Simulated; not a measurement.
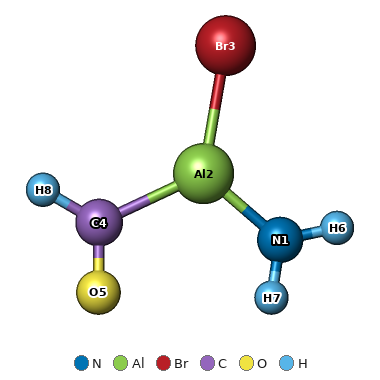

The system is CH3AlBrNO, SMILES [NH2][Al]([Br])[CH]=O; the picture shows the reference structure. The first coordinate is: umbrella angle at C4 (between each of its bonds and their common axis; 90 is planar); the second: change of the bonds C4–Al2, C4–O5, C4–H8, all alike. Nothing is relaxed (all other coordinates rigid). The scan uses a 9 × 9 grid; 72 points were computed and 9 follow by symmetry. Points are written as (first, second). All energies are given in kcal/mol relative to the lowest grid point. All numbers below come from RKS PBE-D4/def2-SVP.

Its coordinates:

```yaml
atoms:
  - { symbol: N, position_ang: [-0.3859, 0.6869, 1.3559] }
  - { symbol: Al, position_ang: [0.5597, -0.3168, 0.2414] }
  - { symbol: Br, position_ang: [2.4248, -1.4095, 0.9556] }
  - { symbol: C, position_ang: [-0.1763, -0.3754, -1.6502] }
  - { symbol: O, position_ang: [-1.1921, 0.2771, -1.8485] }
  - { symbol: H, position_ang: [-0.1988, 0.8568, 2.3457] }
  - { symbol: H, position_ang: [-1.2270, 1.1859, 1.0537] }
  - { symbol: H, position_ang: [0.2876, -0.9621, -2.5093] }
```

Range: umbrella angle at C4 (between each of its bonds and their common axis; 90 is planar) from 66 to 114°; change of the bonds C4–Al2, C4–O5, C4–H8, all alike from −0.161 to 0.249 Å.

What will the energy surface look like?

The lowest grid point is at (90°, −0.007 Å). No other kind of well shows on this grid. The highest grid point, (114°, −0.161 Å), lies 93 kcal/mol above the lowest. Round the minimum the two coordinates are nearly uncoupled.

| second ↓, first → | 66 | 72 | 78 | 84 | 90 | 96 | 102 | 108 | 114 |
| --- | --- | --- | --- | --- | --- | --- | --- | --- | --- |
| 0.249 | 75 | 67 | 61 | 58 | 57 | 58 | 61 | 67 | 75 |
| 0.198 | 60 | 51 | 45 | 41 | 39 | 41 | 45 | 51 | 60 |
| 0.146 | 47 | 37 | 29 | 25 | 23 | 25 | 29 | 37 | 47 |
| 0.095 | 36 | 25 | 17 | 13 | 11 | 13 | 17 | 25 | 36 |
| 0.044 | 31 | 19 | 10 | 4 | 3 | 4 | 10 | 19 | 31 |
| −0.007 | 31 | 18 | 8 | 2 | 0 | 2 | 8 | 18 | 31 |
| −0.059 | 39 | 25 | 14 | 8 | 6 | 8 | 14 | 25 | 39 |
| −0.110 | 59 | 43 | 32 | 25 | 22 | 25 | 32 | 43 | 59 |
| −0.161 | 93 | 76 | 64 | 56 | 54 | 56 | 64 | 76 | 93 |

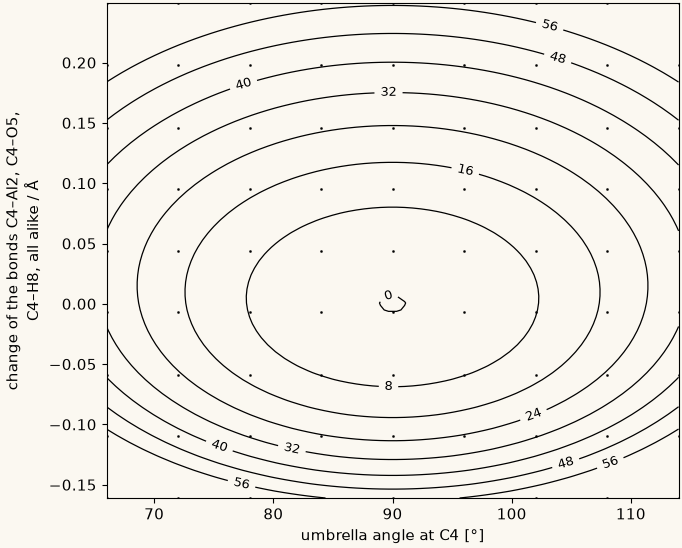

The picture shows contour lines labelled in kcal/mol (none above 56), dots at the grid points. Between grid points the surface is interpolated.

Each point was launched as `dft run input.yaml --threads 1 --pin off --max-ram 2560MiB --backend cpu --events-out ev --progress --plain --runs-dir out`. Time for the 72 points that were run: 14 min on 1 thread of Intel(R) Xeon(R) Processor @ 2.50GHz (Skylake/Cascade Lake) (shared host).
